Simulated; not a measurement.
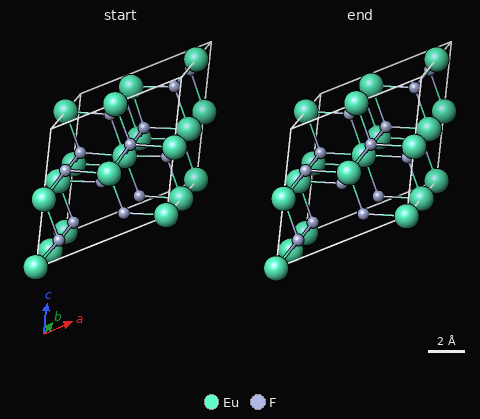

The structure of a crystal of EuF2 (a generated structure, set up in P1) before (left) and after (right) a relaxation, at one scale.

The picture is a ball-and-stick view of the cell of the calculation, reduced to other axes, seen slightly off an axis. Lengths and directions refer to the drawn axes.

Computed with DFT PBEsol+U, scalar-relativistic, plane waves, PAW. (plane-wave cutoff 420 eV; k-point mesh 2 × 2 × 2; occupations gaussian; smearing width 0.02 eV; U Eu 4.0 eV; collinear spin; atoms relaxed in a fixed cell; force threshold 0.03 eV/Å; at most 25 steps)

Question: Describe what moved and what it gained.

Answer: The largest move is that of an F atom, 0.14 Å along [2 1 0]. By element the largest moves are F 0.14 Å, Eu 0.10 Å. The cell doesn't change. Near-neighbour distances that change, for instance: Eu–F 2.665 → 2.504 Å, Eu–F 2.633 → 2.508 Å, Eu–F 2.398 → 2.505 Å, Eu–F 2.611 → 2.507 Å. Among the angles between lasting bonds that change: Eu–F–Eu 102.8° → 109.5°, Eu–F–Eu 104.7° → 109.4°, Eu–F–Eu 114.0° → 109.5°. The space group (tolerance 0.01 Å) goes from P1 (No. 1) to Fm-3m (No. 225). After 2 accepted moves (3 points after the start) the energy has fallen by 13.2 meV per atom. Largest force component: 0.62 eV/Å at the start, 0.0079 eV/Å at the end. 1 step only repeated the SCF at the same geometry.

The PBEsol+U relaxation behind this (24 atoms in its input) took 32 s on 8 threads of Intel Xeon 6975P-C (Granite Rapids), with a peak memory of 3.1 GiB. Command: `dft run input.yaml --threads 8 --pin off --max-ram 14336MiB --backend cpu --events-out ev --progress --plain --runs-dir out`. The host was shared, and the program was a development build.
